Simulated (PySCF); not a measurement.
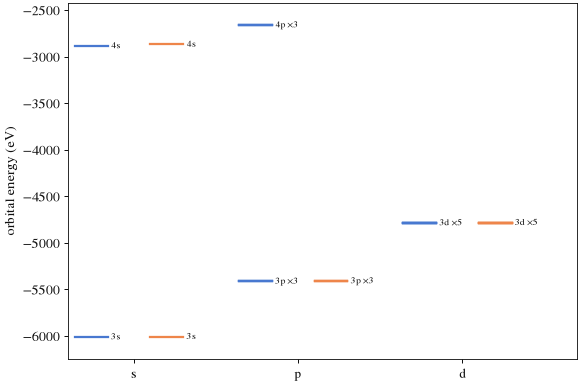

Figure 1. Orbital energies of the mean field, from the top down to −6011 eV, by angular momentum, α spin at the left of each column and β at the right; ×n counts the orbitals under one label. The highest filled orbital is 4p α at −2661 eV, the lowest empty one p β at −2645 eV.

# Atomic calculation, with input and output: Tl⁴⁸⁺

- system: Tl⁴⁸⁺, configuration 1s2 2s2 2p6 3s2 3p6 3d10 4s2 4p3, multiplicity 4.
- method: unrestricted PW91, even-tempered 18s14p8d4f4g, spin-free X2C-1e, Gaussian nucleus (PySCF)

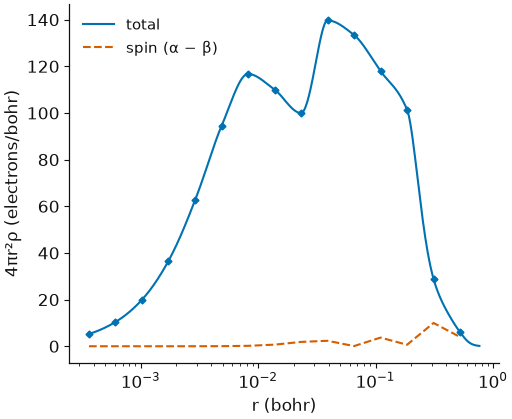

Figure 2. Spherically averaged radial density 4πr²ρ of the mean field and its spin part; markers are the stored points, which are sparse, and the line is a monotone interpolation between them. The largest stored value is 140 electrons/bohr at r = 0.039 bohr. Root-mean-square radii of the shells: 2s 0.0742, 3d 0.171, 3s 0.187, 3p 0.188, 4s 0.376, 4p 0.388 bohr.

These pictures come from the run below.

## Input file
```python
from pyscf import gto, scf, dft, mp, cc
mol = gto.M(atom="Tl 0 0 0", charge=48, spin=3, symmetry="D2h",
            basis=gto.etbs([(0, 18, 6.1, 2.5), (1, 14, 8, 2.5), (2, 8, 14, 2.5), (3, 4, 39, 2.7), (4, 4, 58, 2.7)]),
            nucmod="G")
mf = dft.UKS(mol, xc="PW91,PW91").sfx2c1e()
mf.irrep_nelec = {'Ag': (6, 6), 'B1g': (1, 1), 'B2g': (1, 1), 'B3g': (1, 1), 'B1u': (3, 2), 'B2u': (3, 2), 'B3u': (3, 2)}
mf.kernel()
```

The script is an equivalent of what the driver set up; the driver started from orbitals of its own, so the log can be shorter than this script's would be, and it computed the properties (radii, ⟨L²⟩, response) afterwards. It held the occupations shell by shell, which the script's counts by irreducible representation don't always enforce.

Launched within a batch (the task file carries these settings):
```bash
OMP_NUM_THREADS=2 python <driver script> TASK.json OUT
```

## The program's output (extracts)
```
damping factor = 0
level_shift factor = 0
DIIS = <class 'pyscf.scf.diis.CDIIS'>
diis_start_cycle = 1
diis_space = 10
diis_damp = 0
SCF conv_tol = 1e-09
SCF conv_tol_grad = None
number electrons alpha = 18  beta = 15
XC functionals = PW91,PW91
    J. P. Perdew. In P. Ziesche and H. Eschrig, editors, Proceedings of the 75. WE-Heraeus-Seminar and 21st Annual International Symposium on Electronic Structure of Solids, 11. Berlin, 1991. Akademie Verlag.
    J. P. Perdew, J. A. Chevary, S. H. Vosko, K. A. Jackson, M. R. Pederson, D. J. Singh, and C. Fiolhais.,  Phys. Rev. B 46, 6671 (1992)
    J. P. Perdew, J. A. Chevary, S. H. Vosko, K. A. Jackson, M. R. Pederson, D. J. Singh, and C. Fiolhais.,  Phys. Rev. B 48, 4978 (1993)
    J. P. Perdew. In P. Ziesche and H. Eschrig, editors, Proceedings of the 75. WE-Heraeus-Seminar and 21st Annual International Symposium on Electronic Structure of Solids, 11. Berlin, 1991. Akademie Verlag.
    J. P. Perdew, J. A. Chevary, S. H. Vosko, K. A. Jackson, M. R. Pederson, D. J. Singh, and C. Fiolhais.,  Phys. Rev. B 46, 6671 (1992)
    J. P. Perdew, J. A. Chevary, S. H. Vosko, K. A. Jackson, M. R. Pederson, D. J. Singh, and C. Fiolhais.,  Phys. Rev. B 48, 4978 (1993)
cycle= 1 E= -18597.9770445932  delta_E= -0.0272  |g|= 0.0277  |ddm|= 0.0834
cycle= 2 E= -18597.9770450858  delta_E= -4.93e-07  |g|= 0.000835  |ddm|= 0.000806
cycle= 3 E= -18597.9770450864  delta_E= -6.58e-10  |g|= 2.37e-05  |ddm|= 5.94e-06
converged SCF energy = -18597.9770450864  <S^2> = 3.7500069  2S+1 = 4.0000035
```

## Summary

| quantity | value |
| --- | --- |
| outcome | converged |
| total energy | −18597.9770 hartree |
| ⟨S²⟩ | 3.750 |
| SCF iterations | 3 |
| hardware | 2 threads of Arm Neoverse V2, 23 GiB of memory available, shared host |
| wall time | 0.89 s (CPU time 1.7 s) |

## Remarks

Radii and densities are those of the two-component orbitals, without the picture-change correction, so the innermost s shells come out slightly too small (about 1 % for 1s near Z = 40, more for heavier atoms).
